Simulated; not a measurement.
**Geometry relaxation of CF₂O₃S (charge −1)**

- system: CF₂O₃S, charge −1, multiplicity 2
- method: B3LYP/def2-SVP, UKS

Figures and captions count atoms from 1; the log counts them from 0 in places.

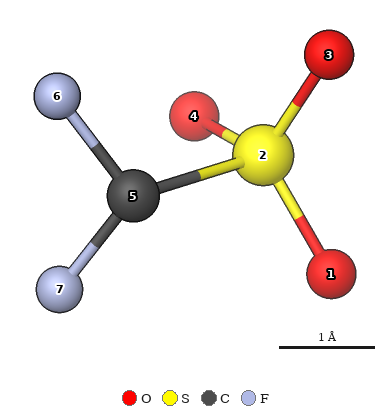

Figure 1. The input geometry (ball-and-stick view, seen at a tilt; atoms are numbered from 1 in the order of the input).

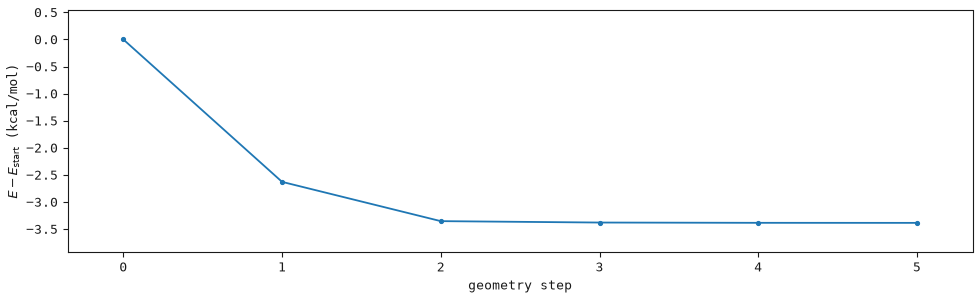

Figure 2. Progress of the relaxation, step by step (the first geometry is step 0 here and step 1 in the log).

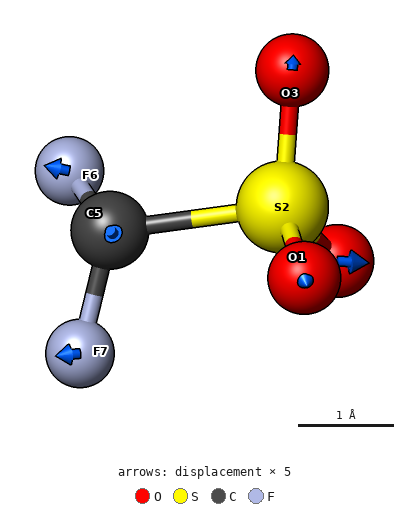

Figure 3. The starting structure with the displacements as blue arrows, magnified 5 times (ball-and-stick view, seen at a tilt). The two geometries are laid on each other by the best rigid fit. After 5 geometry steps the energy has fallen by 3.39 kcal/mol. Largest force component: 2.3 eV/Å at the start, 0.0042 eV/Å at the end. The largest move after the best rigid fit is that of O4, 0.071 Å. Largest moves by element: O 0.071 Å, F 0.057 Å, C 0.047 Å, S 0.014 Å. Among the contacts that change: S2–O4 1.447 → 1.486 Å, O1–S2 1.447 → 1.478 Å, S2–C5 1.853 → 1.858 Å. Among the angles that change: S2–C5–F6 111.9° → 115.3°. (Atoms are counted from 1 in the order of the input.)

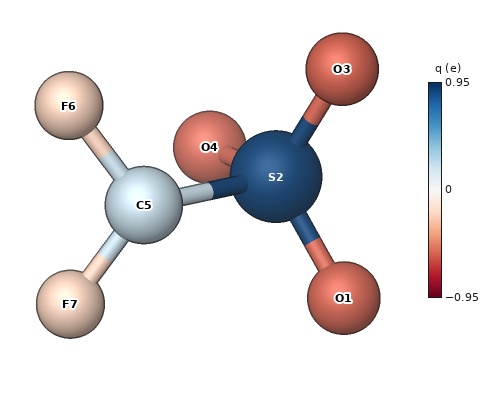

Figure 4. Mulliken charges, as the colour of each atom (ball-and-stick view, seen at a tilt; atoms are numbered from 1 in the order of the input; Mulliken charges depend strongly on the basis). By element: O −0.57 to −0.56, S +0.90, C +0.20 and F −0.20 e.

The input and output of the run follow.

Input file
```yaml
crystal:
  periodic: [false, false, false]
  atoms:
    - {symbol: O, position_ang: [-0.452120, -1.793850, 0.534600]}
    - {symbol: S, position_ang: [0.514500, -0.855220, 0.007850]}
    - {symbol: O, position_ang: [1.622110, -0.542800, 0.884460]}
    - {symbol: O, position_ang: [0.853150, -1.026290, -1.388190]}
    - {symbol: C, position_ang: [-0.440870, 0.732840, -0.006730]}
    - {symbol: F, position_ang: [0.292430, 1.753940, -0.474640]}
    - {symbol: F, position_ang: [-1.534870, 0.651830, -0.778680]}
basis:
  gaussian:
    orbitals: def2-SVP
total_charge: -1
magnetization:
  spin_polarized: true
  initial_magnetization: 1
hamiltonian:
  xc: {name: B3LYP}
relax: {}
```

Command:
```bash
dft run run.yaml --threads 8 --pin off --max-ram 17400MiB --events-out events.jsonl --progress --plain --runs-dir runs
```

Output
```
The last accepted step is kept in runs//last_step.txt (removed where the run ends without a failure and the disk answers)
Functional definition: B3LYP
  name "B3LYP"
  parameter a0 = 0.2
  parameter ax = 0.72
  parameter ac = 0.81
  exchange = (1 - a0 - ax)*slater_x + ax*b88_x + a0*exact_x
  correlation = (1 - ac)*vwn_rpa_c + ac*lyp_c
1035 factors; integrals over basis functions are off by at most 2.8e-4 eV
mean field evaluation 1: about -23421.5172 eV, gradient 5.4e1 eV
mean field evaluation 2: about -23378.4854 eV, gradient 1.2e2 eV
mean field evaluation 4: about -23431.6241 eV, gradient 4.0e0 eV
mean field evaluation 8: about -23431.7535 eV, gradient 4.0e-1 eV
mean field evaluation 16: about -23431.7542 eV, gradient 1.3e-4 eV
mean field -23431.75420851 eV, -861.1010845493 hartree, gradient 5.3e-5 eV, S^2 0.752551; 0 other end points of the search recorded, 0 dependent functions left out
the calculation of the forces begins
reference -23431.75434409 eV, -861.1010895319 hartree; 33, 32 occupied and 69, 70 virtual orbitals, 1035 factors
relax step   1: F+E_penalty+E_count = -23431.75420851 eV  Δ(F+E_penalty+E_count) = +0.000e0 eV  max|allowed force component| = 2.305e0 eV/Å  Δτ_max = 0.0000 Å  (32 SCF iters, accepted)
these checks for a lower state are left out or cut short: starts, cluster_reference, orbital_swaps, neighbouring_geometries, increment
1035 factors; integrals over basis functions are off by at most 2.6e-4 eV
mean field -23431.86818576 eV, -861.1052731361 hartree, gradient 1.2e-5 eV, S^2 0.752816; 0 other end points of the search recorded, 0 dependent functions left out
the calculation of the forces begins
reference -23431.86832207 eV, -861.1052781452 hartree; 33, 32 occupied and 69, 70 virtual orbitals, 1035 factors
relax step   2: F+E_penalty+E_count = -23431.86818576 eV  Δ(F+E_penalty+E_count) = -1.140e-1 eV  max|allowed force component| = 1.242e0 eV/Å  Δτ_max = 0.0543 Å  (34 SCF iters, accepted)
these checks for a lower state are left out or cut short: starts, cluster_reference, orbital_swaps, neighbouring_geometries, increment
1035 factors; integrals over basis functions are off by at most 2.9e-4 eV
mean field evaluation 32: about -23431.8996 eV, gradient 1.4e-5 eV
mean field -23431.89962342 eV, -861.1064284486 hartree, gradient 1.4e-5 eV, S^2 0.752890; 0 other end points of the search recorded, 0 dependent functions left out
the calculation of the forces begins
reference -23431.89975991 eV, -861.1064334647 hartree; 33, 32 occupied and 69, 70 virtual orbitals, 1035 factors
relax step   3: F+E_penalty+E_count = -23431.89962342 eV  Δ(F+E_penalty+E_count) = -3.144e-2 eV  max|allowed force component| = 1.272e-1 eV/Å  Δτ_max = 0.0248 Å  (35 SCF iters, accepted)
these checks for a lower state are left out or cut short: starts, cluster_reference, orbital_swaps, neighbouring_geometries, increment
1035 factors; integrals over basis functions are off by at most 2.9e-4 eV
mean field -23431.90074416 eV, -861.1064696349 hartree, gradient 1.1e-5 eV, S^2 0.752890; 0 other end points of the search recorded, 0 dependent functions left out
the calculation of the forces begins
reference -23431.90088067 eV, -861.1064746517 hartree; 33, 32 occupied and 69, 70 virtual orbitals, 1035 factors
relax step   4: F+E_penalty+E_count = -23431.90074416 eV  Δ(F+E_penalty+E_count) = -1.121e-3 eV  max|allowed force component| = 4.901e-2 eV/Å  Δτ_max = 0.0038 Å  (30 SCF iters, accepted)
these checks for a lower state are left out or cut short: starts, cluster_reference, orbital_swaps, neighbouring_geometries, increment
1035 factors; integrals over basis functions are off by at most 2.9e-4 eV
mean field -23431.90097104 eV, -861.1064779728 hartree, gradient 1.6e-5 eV, S^2 0.752909; 0 other end points of the search recorded, 0 dependent functions left out
the calculation of the forces begins
reference -23431.90110747 eV, -861.1064829866 hartree; 33, 32 occupied and 69, 70 virtual orbitals, 1035 factors
relax step   5: F+E_penalty+E_count = -23431.90097104 eV  Δ(F+E_penalty+E_count) = -2.269e-4 eV  max|allowed force component| = 3.638e-2 eV/Å  Δτ_max = 0.0042 Å  (29 SCF iters, accepted)
these checks for a lower state are left out or cut short: starts, cluster_reference, orbital_swaps, neighbouring_geometries, increment
1035 factors; integrals over basis functions are off by at most 2.9e-4 eV
mean field -23431.90100855 eV, -861.1064793513 hartree, gradient 1.2e-5 eV, S^2 0.752899; 0 other end points of the search recorded, 0 dependent functions left out
the calculation of the forces begins
reference -23431.90114501 eV, -861.1064843659 hartree; 33, 32 occupied and 69, 70 virtual orbitals, 1035 factors
relax step   6: F+E_penalty+E_count = -23431.90100855 eV  Δ(F+E_penalty+E_count) = -3.751e-5 eV  max|allowed force component| = 4.248e-3 eV/Å  Δτ_max = 0.0012 Å  (28 SCF iters, accepted)
1035 factors; integrals over basis functions are off by at most 2.9e-4 eV
mean field evaluation 64: about -23431.9010 eV, gradient 8.4e-3 eV
mean field -23431.90100855 eV, -861.1064793513 hartree, gradient 1.2e-5 eV, S^2 0.752899; 1 other end points of the search recorded, 0 dependent functions left out
the calculation of the forces begins
reference -23431.90114501 eV, -861.1064843659 hartree; 33, 32 occupied and 69, 70 virtual orbitals, 1035 factors
Total energy: -23431.90114501 eV, -861.1064843659 hartree
Atom 0 at    -0.474684    -1.816302     0.546896 Å, force     0.001758    -0.001452     0.000352 eV/Å
Atom 1 at     0.521474    -0.866780     0.007351 Å, force    -0.001024     0.002674    -0.003132 eV/Å
Atom 2 at     1.648845    -0.535135     0.904054 Å, force     0.000431    -0.002235     0.000080 eV/Å
Atom 3 at     0.889976    -1.080555    -1.416663 Å, force     0.001398    -0.002982     0.001813 eV/Å
Atom 4 at    -0.430635     0.728027    -0.052703 Å, force    -0.002591     0.004248    -0.000173 eV/Å
Atom 5 at     0.270955     1.801403    -0.450772 Å, force    -0.000150    -0.000215     0.000586 eV/Å
Atom 6 at    -1.571603     0.689792    -0.759493 Å, force     0.000177    -0.000038     0.000474 eV/Å
Dipole moment:    -0.346955     0.606328    -0.112575 e Å
```

Trajectory as extended XYZ (Å, eV, eV/Å), 6 frames, from step=1 to step=6
```
7
Properties=species:S:1:pos:R:3:forces:R:3 step=1 energy=-23431.75421
O    -0.4521   -1.7938    0.5346   -1.3412  -1.4249   0.6677
S     0.5145   -0.8552    0.0078   -0.6845   0.8987   0.8525
O     1.6221   -0.5428    0.8845    1.6589   0.3837   1.1731
O     0.8531   -1.0263   -1.3882    0.5539  -0.2739  -2.3045
C    -0.4409    0.7328   -0.0067    0.1774  -0.1231  -0.6236
F     0.2924    1.7539   -0.4746    0.0529   0.4114   0.1570
F    -1.5349    0.6518   -0.7787   -0.4173   0.1281   0.0780
7
Properties=species:S:1:pos:R:3:forces:R:3 step=2 energy=-23431.86819
O    -0.4559   -1.8148    0.5451   -0.6959  -0.6356   0.3367
S     0.5236   -0.8711    0.0109   -0.4075   0.6052   0.2518
O     1.6395   -0.5510    0.8984    0.7730   0.2504   0.5837
O     0.8766   -1.0628   -1.3968    0.3515  -0.2355  -1.2419
C    -0.4301    0.7272   -0.0514   -0.0803   0.1512  -0.0667
F     0.2710    1.8018   -0.4604   -0.0053  -0.0890   0.0627
F    -1.5703    0.6912   -0.7670    0.0644  -0.0468   0.0736
7
Properties=species:S:1:pos:R:3:forces:R:3 step=3 energy=-23431.89962
O    -0.4687   -1.8189    0.5494   -0.1097  -0.0842   0.0141
S     0.5230   -0.8695    0.0084   -0.0744   0.1133   0.0335
O     1.6476   -0.5424    0.9061    0.1176   0.0530   0.0521
O     0.8874   -1.0758   -1.4149    0.0473  -0.0429  -0.1272
C    -0.4314    0.7294   -0.0520   -0.0379   0.0885  -0.0927
F     0.2702    1.8050   -0.4554   -0.0420  -0.1064   0.0487
F    -1.5738    0.6927   -0.7628    0.0990  -0.0214   0.0716
7
Properties=species:S:1:pos:R:3:forces:R:3 step=4 energy=-23431.90074
O    -0.4721   -1.8181    0.5490   -0.0117  -0.0033  -0.0294
S     0.5224   -0.8681    0.0074   -0.0261   0.0312   0.0418
O     1.6486   -0.5389    0.9064    0.0153   0.0130  -0.0252
O     0.8890   -1.0780   -1.4175    0.0064  -0.0127   0.0069
C    -0.4316    0.7297   -0.0518   -0.0038   0.0198  -0.0490
F     0.2707    1.8029   -0.4536   -0.0209  -0.0426   0.0226
F    -1.5726    0.6911   -0.7611    0.0407  -0.0054   0.0324
7
Properties=species:S:1:pos:R:3:forces:R:3 step=5 energy=-23431.90097
O    -0.4743   -1.8166    0.5465   -0.0088   0.0093   0.0070
S     0.5210   -0.8660    0.0075    0.0255  -0.0364  -0.0200
O     1.6490   -0.5356    0.9037   -0.0059   0.0111   0.0075
O     0.8905   -1.0814   -1.4161   -0.0053   0.0087  -0.0005
C    -0.4305    0.7281   -0.0534   -0.0080   0.0107   0.0088
F     0.2708    1.8019   -0.4506   -0.0022  -0.0038  -0.0019
F    -1.5721    0.6901   -0.7592    0.0047   0.0003  -0.0010
7
Properties=species:S:1:pos:R:3:forces:R:3 step=6 energy=-23431.90101
O    -0.4747   -1.8163    0.5469    0.0018  -0.0015   0.0004
S     0.5215   -0.8668    0.0074   -0.0010   0.0027  -0.0031
O     1.6488   -0.5351    0.9041    0.0004  -0.0022   0.0001
O     0.8900   -1.0806   -1.4167    0.0014  -0.0030   0.0018
C    -0.4306    0.7280   -0.0527   -0.0026   0.0042  -0.0002
F     0.2710    1.8014   -0.4508   -0.0001  -0.0002   0.0006
F    -1.5716    0.6898   -0.7595    0.0002   0.0000   0.0005
```

Results in brief

```json
{"quantity": "outcome", "value": "converged"}
{"quantity": "total energy", "value": "−861.106484 hartree"}
{"quantity": "basis functions", "value": "102"}
{"quantity": "largest force", "value": "0.005 eV/Å"}
{"quantity": "⟨S²⟩", "value": "0.753"}
{"quantity": "SCF solution under orbital rotations", "value": "stable"}
{"quantity": "hardware", "value": "8 threads of Arm Neoverse V2, 24 GiB of memory available, shared host"}
{"quantity": "wall time", "value": "8.1 s (CPU time 55 s)"}
{"quantity": "peak memory", "value": "0.34 GiB"}
```
